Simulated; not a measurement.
# C2H8Si···H2S: what the fields show

```yaml
atoms:
  - { symbol: Si, position_ang: [-0.4449, -0.5844, -0.8488] }
  - { symbol: C, position_ang: [0.8091, -1.6399, 0.0506] }
  - { symbol: H, position_ang: [-0.8566, -1.2537, -2.1162] }
  - { symbol: H, position_ang: [-1.6785, -0.4578, -0.0134] }
  - { symbol: C, position_ang: [0.2291, 1.1201, -1.2200] }
  - { symbol: H, position_ang: [-0.7403, 2.3365, 2.4097] }
  - { symbol: S, position_ang: [-0.3890, 1.1235, 2.8622] }
  - { symbol: H, position_ang: [1.1128, -1.1605, 0.9845] }
  - { symbol: H, position_ang: [1.7030, -1.7830, -0.5618] }
  - { symbol: H, position_ang: [0.4016, -2.6253, 0.2869] }
  - { symbol: H, position_ang: [-0.5164, 1.7416, -1.7213] }
  - { symbol: H, position_ang: [1.1062, 1.0562, -1.8691] }
  - { symbol: H, position_ang: [0.5284, 1.6187, -0.2948] }
  - { symbol: H, position_ang: [-1.2645, 0.5080, 2.0512] }
```

The reactant side of a reaction path; geometry: PBE0-D4/def2-TZVP.

All numbers below come from RKS PBE0-D4/def2-TZVPP.

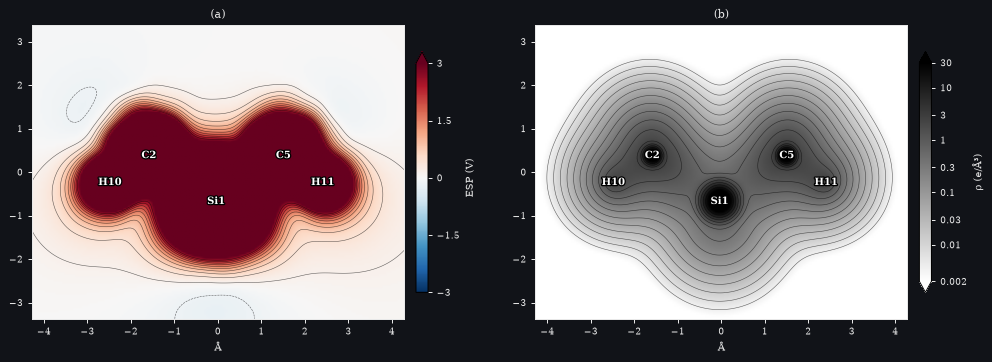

Figure 1. (a) electrostatic potential; (b) total electron density on the plane of atoms Si1, C5 and H11.

> Interpret the plot.

- The section cuts through Si, C and H sites.
- C–Si (1.87 Å): the density is about 0.97 e/Å³ at the midpoint.
- C–H (1.09 Å): the density is about 1.9 e/Å³ at the midpoint.
- The potential has no marked negative region in this plane.

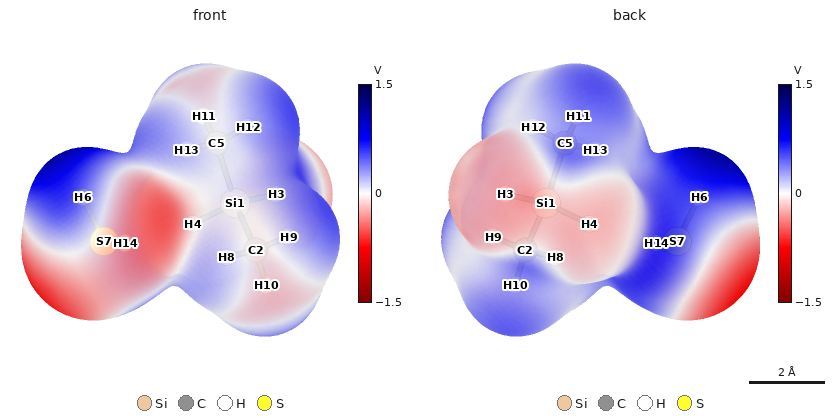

Figure 2. The electrostatic potential painted on the density surface at 0.001 e/bohr³, seen from the front and from behind; red is negative and blue positive.

> Which sites attract a positive test charge, and which a negative one?

A positive charge is drawn to the negative regions and a negative charge to the positive ones. The most negative region (about −0.7 V) lies over S7, the most positive (about +1.1 V) over H6.

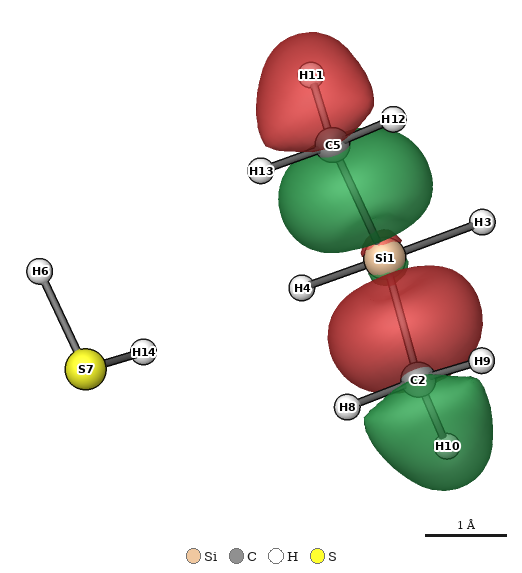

Figure 3. The HOMO−1 at ±0.15 Å⁻³ᐟ² (green and red are the two phases), seen across its widest extent.

> Describe this orbital and give its energy.

It lies mainly on C2 (about 30 %), C5 (about 25 %) and Si1 (about 25 %). Its energy is −8.85 eV.

The PBE0-D4/def2-TZVPP run behind this (14 atoms in its input) took 1.8 s (wall time) on 8 threads of Arm Neoverse V2. Launch command: `dft run in.yaml --threads 8 --pin off --events-out ev --progress --plain --max-ram 19148MiB`. The host was shared with other jobs. The program was a development build.
